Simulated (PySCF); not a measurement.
C3H3N4Yb (charge −1): single-point calculation

The run: single-point calculation of C3H3N4Yb (Yb(NC)3(NH3)-), charge −1. Method and program: RKS PBE0, Yb def2-SVP with ECP28, N def2-SVP, C def2-SVP, H def2-SVP; non-relativistic Hamiltonian with a scalar-relativistic core potential; density fitting (PySCF 2.14.0).

It belongs to a series of runs on one base structure; here: finer grid at the relaxed geometry.

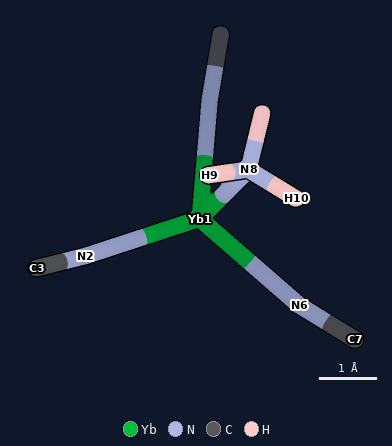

Figure 1. The structure as given in the input (stick view, seen at a tilt; atoms are numbered from 1 in the order of the input). Sticks mark near contacts.

The input:
```python
mol = gto.M(atom='''
Yb     0.11154    -0.11154     0.11154
N      1.04391     1.74339     1.18064
C      1.30251     2.85258     1.48139
N     -1.74339    -1.18064     1.04391
C     -2.85258    -1.48139     1.30251
N      1.18064    -1.04391    -1.74339
C      1.48139    -1.30251    -2.85258
N     -1.32929     1.32929    -1.32929
H     -1.20230     2.31408    -1.09690
H     -1.09690     1.20230    -2.31408
H     -2.31408     1.09690    -1.20230''',
    basis={'Yb': 'def2-SVP', 'N': 'def2-SVP', 'C': 'def2-SVP', 'H': 'def2-SVP'},
    ecp={'Yb': 'def2-SVP'},
    charge=-1, spin=0)
mf = dft.RKS(mol, xc='PBE0')
mf.grids.atom_grid = (75, 302)  # f atoms: at least (60, 302), unpruned
mf = mf.density_fit()  # Yb def2-universal-JKFIT, N def2-universal-JKFIT, C def2-universal-JKFIT, H def2-universal-JKFIT
mf.conv_tol = 1e-09; mf.max_cycle = 55
mf.kernel(dm0)
```

The script is an equivalent of the set-up of the self-consistent field. The run itself was carried out by a driver, which started from the orbitals of the step before it where there was one and computed the further properties.

Machine: 4 threads of Intel Xeon (Granite Rapids), 32 GiB of memory available, shared host.

Run as:
```bash
OMP_NUM_THREADS=4 python <driver script>
```

Output:
```
init E= -1493.80133853654
  HOMO = -0.0425680715682  LUMO = 0.0998048252320652  gap/eV = 3.87416
cycle= 1 E= -1493.80133855767  delta_E= -2.11e-08  |g|= 0.000152  |ddm|= 0.000302
  HOMO = -0.0425610974913591  LUMO = 0.0998022636012587  gap/eV = 3.87390
cycle= 2 E= -1493.80133854465  delta_E= 1.3e-08  |g|= 0.000338  |ddm|= 0.000241
  HOMO = -0.0425702480198352  LUMO = 0.0998038591700351  gap/eV = 3.87420
cycle= 3 E= -1493.80133856046  delta_E= -1.58e-08  |g|= 3.71e-05  |ddm|= 0.000172
  HOMO = -0.0425626265249053  LUMO = 0.0998041829713072  gap/eV = 3.87400
cycle= 4 E= -1493.8013385602  delta_E= 2.61e-10  |g|= 5.31e-05  |ddm|= 3.36e-05
  HOMO = -0.0425670789840974  LUMO = 0.0998039245355005  gap/eV = 3.87411
cycle= 5 E= -1493.80133856052  delta_E= -3.19e-10  |g|= 1.56e-06  |ddm|= 2.5e-05
  HOMO = -0.0425676725588161  LUMO = 0.0998038864577231  gap/eV = 3.87413
Extra cycle  E= -1493.80133856052  delta_E=    0  |g|= 3.62e-06  |ddm|= 3.31e-06
converged SCF energy = -1493.80133856052
```

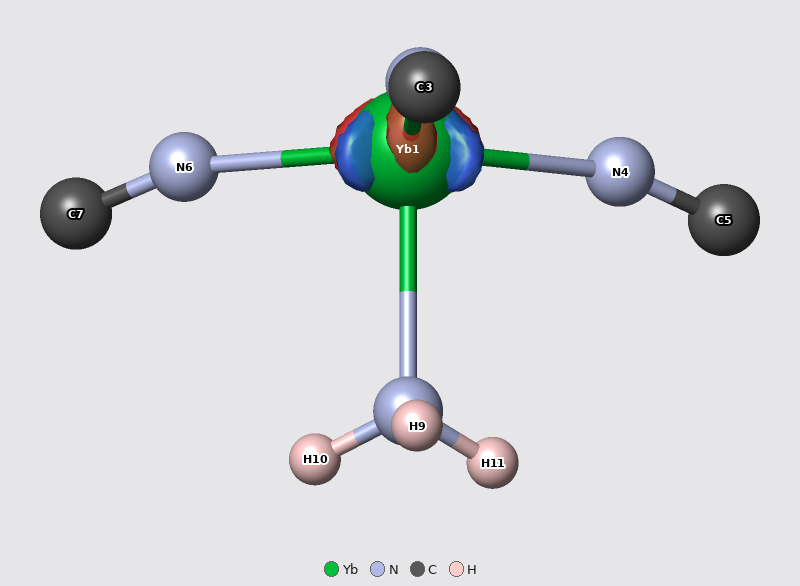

Figure 2. The HOMO at ±0.4 Å⁻³ᐟ² (red and blue are the two phases), seen from the side. Its weight (Hirshfeld) is mainly on Yb1 (100 %). Its energy is −1.16 eV.

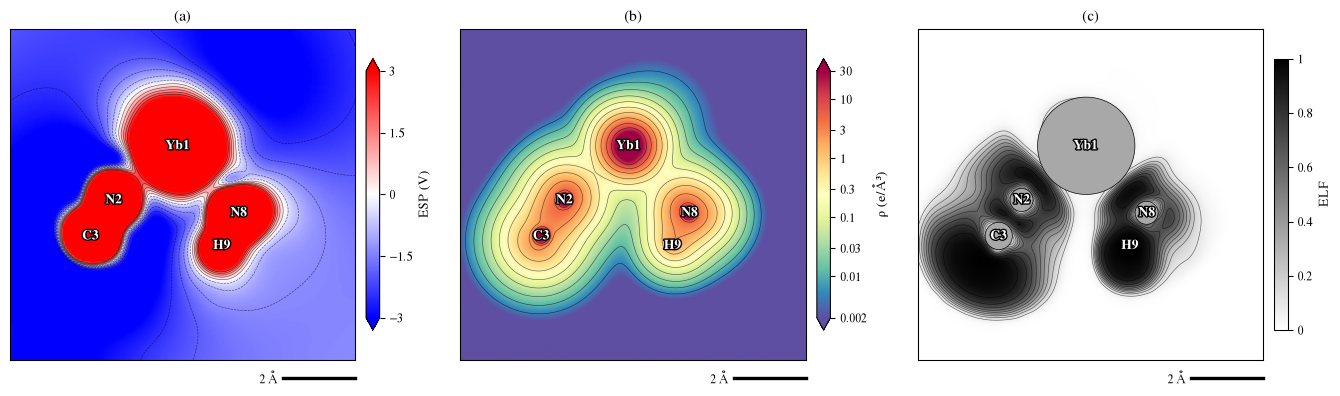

Figure 3. (a) electrostatic potential; (b) total electron density; (c) ELF on the plane of atoms N2, Yb1 and N8. Grey discs, where drawn, cover atomic cores. C–N (1.18 Å): ρ at the midpoint is about 3.5 e/Å³; the ELF peaks at about 0.90 between the atoms; a multiple bond by its length, whose ELF region spreads away from the axis. Yb–N (2.50 Å): ρ is about 0.27 e/Å³ halfway; the ELF peaks at about 0.95 in the valence shell of N, 0.7 Å from its nucleus, and is about 0.10 at the midpoint, as expected for ionic bonding with no shared pair.

Summary:

| quantity | value |
| --- | --- |
| outcome | converged |
| total energy | −1493.801339 hartree |
| HOMO | −1.16 eV |
| LUMO | 2.72 eV |
| largest force (length of the vector) | 0.026 eV/Å |
| wall time | 40 s (CPU time 2.7 min) |
| peak memory | 4.8 GiB |
